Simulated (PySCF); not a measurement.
**Run report: C2H10BNO2Si2, excited-state calculation**

C2H10BNO2Si2, computed with TDDFT revPBE/STO-3G, vertical, IEF-PCM acetone (non-equilibrium linear response), core orbitals frozen in the response (PySCF 2.14.0).

The geometry comes from this level: GFN2-xTB. It belongs to a series of runs on one base structure; here: solvent acetone; revPBE/STO-3G; 1 states.

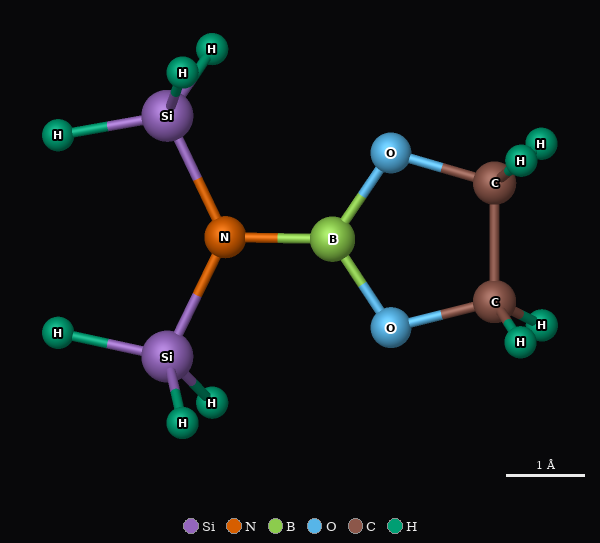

The structure (ball-and-stick view, seen at a tilt).

## Input
```
{"job": {"kind": "uv", "xc": "revPBE", "basis": "STO-3G", "solvent": "acetone", "nstates": 1, "ntriplets": 0, "tda": false}, "charge": 0, "multiplicity": 1}
Si    -1.523642     1.836929     0.782686
N     -1.160362     0.252697     0.138916
Si    -2.273873    -1.017392    -0.312590
B      0.205336    -0.041709    -0.029346
O      0.675861    -1.235565    -0.527947
C      2.083948    -1.190386    -0.554971
C      2.454654     0.211657    -0.009306
O      1.223262     0.829643     0.286954
H     -0.996420     2.858056    -0.124787
H     -0.936551     1.961776     2.118436
H     -2.984856     1.886625     0.843182
H     -2.027990    -2.193517     0.525587
H     -3.600922    -0.455005    -0.059444
H     -2.096141    -1.334344    -1.731180
H      2.478668    -1.995794     0.073302
H      2.426637    -1.336879    -1.584672
H      3.055413     0.153876     0.904459
H      2.988218     0.815648    -0.750935
```

The first line tells a small driver script what to run in PySCF; the rest is the geometry in Å.

Machine: 1 CPU thread, shared host.

Launched with:
```bash
OMP_NUM_THREADS=1 python <driver script> task.json out
```

## Output
```
coarse grid: 15944 points
cycle   1  E = -880.3354527643  dE =  8.771e-01  |g| = 8.044e-01  |ddm| = 5.344e+00
cycle   2  E = -880.0808694329  dE =  2.546e-01  |g| = 1.280e+00  |ddm| = 2.699e+00
cycle   3  E = -880.5373796142  dE = -4.565e-01  |g| = 1.449e-01  |ddm| = 1.657e+00
cycle   4  E = -880.5435234679  dE = -6.144e-03  |g| = 5.248e-02  |ddm| = 2.657e-01
cycle   5  E = -880.5442768965  dE = -7.534e-04  |g| = 1.238e-02  |ddm| = 7.387e-02
cycle   6  E = -880.5443261340  dE = -4.924e-05  |g| = 1.603e-03  |ddm| = 1.818e-02
cycle   7  E = -880.5443269981  dE = -8.641e-07  |g| = 3.161e-04  |ddm| = 2.530e-03
final grid: 144608 points
cycle   8  E = -880.4805072808  dE =  1.576e-05  |g| = 1.294e-02  |ddm| = 2.926e-02
cycle   9  E = -880.4804290531  dE =  7.823e-05  |g| = 2.090e-02  |ddm| = 4.183e-02
cycle  10  E = -880.4805545691  dE = -1.255e-04  |g| = 2.248e-03  |ddm| = 2.711e-02
cycle  11  E = -880.4805560846  dE = -1.516e-06  |g| = 1.841e-04  |ddm| = 3.048e-03
cycle  12  E = -880.4805560972  dE = -1.257e-08  |g| = 2.878e-05  |ddm| = 3.605e-04
cycle  13  E = -880.4805560975  dE = -2.765e-10  |g| = 4.394e-06  |ddm| = 4.887e-05
```

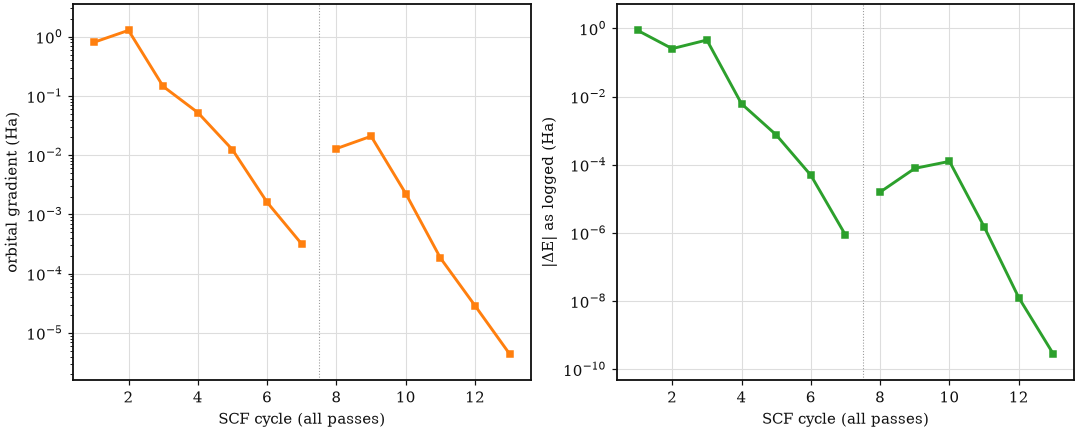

Convergence of the self-consistent field: orbital gradient and size of the energy change against the SCF cycle. The dotted line marks the change from a coarse to the final integration grid. The first 7 cycles use a coarse grid, the final grid takes over at cycle 8, and the field converges after 13 cycles in all.

```
converged SCF energy = -880.4805560975

Static polarisability (au): isotropic 55.130, principal 36.935 54.766 73.688

Singlet excitations
state   eV       nm        f      main configurations
  1   8.1424    152.3   0.00000   H-1->L+1 0.99
```

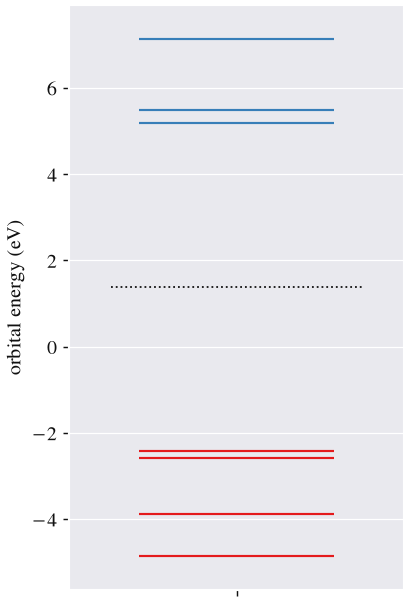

Orbital energies near the frontier; the dotted line parts filled from empty levels, and levels within 0.02 eV of each other stand side by side. Highest filled −2.43 eV, lowest empty 5.18 eV, 7.61 eV apart.

## Key numbers

| quantity | value |
| --- | --- |
| outcome | converged |
| total energy | −880.480556 hartree |
| HOMO | −2.43 eV |
| LUMO | 5.18 eV |
| dipole moment | 0.39 D |
| mean polarisability | 55.13 a.u. |
| lowest excitation | 8.14 eV |
| wall time | 19 s |
| peak memory | 0.6 GiB |

## Remarks

Settings chosen away from the usual ones: solvent acetone; revPBE/STO-3G; 1 states.

Hardware: one thread of Intel Xeon at 2.5 GHz. The machine was shared with other jobs.
